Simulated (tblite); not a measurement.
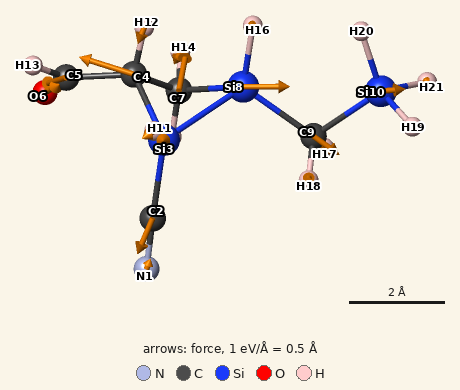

Starting geometry of C5H11NOSi3 with the computed forces as orange arrows. A ball-and-stick model, seen face on.

Method: GFN2-xTB geometry optimisation, gas phase in tblite 0.8.0. 

What follows when this structure is relaxed?

It isn't relaxed: the largest force vector, on a Si atom, is 3.09 eV/Å. The final displacements have little in common with the starting forces (cosine between the two patterns 0.09). After 214 geometry steps the energy has fallen by 42.3 kcal/mol. The O atom moves most after the best rigid fit: 2.92 Å. By element the largest moves are O 2.92 Å, H 2.82 Å, N 2.11 Å, C 1.93 Å, Si 1.21 Å. Near-neighbour distances that change, for instance: C–Si 2.338 → 2.699 Å, Si–Si 2.220 → 2.342 Å, C–Si 1.861 → 1.976 Å, C–Si 1.851 → 1.927 Å. Bond angles that change, for instance: C–Si–H 117.3° → 101.1°, Si–Si–H 116.6° → 132.6°, C–C–Si 87.8° → 101.6°. Among other motions, torsion angles change about C–C by about 80°, C–Si by about 65°, C–Si by about 65°.

The GFN2-xTB geometry optimisation behind this (21 atoms in its input) took 2.8 s of wall time on one thread of Arm Neoverse V1, with a peak memory of 0.18 GiB. The host was shared with other jobs.
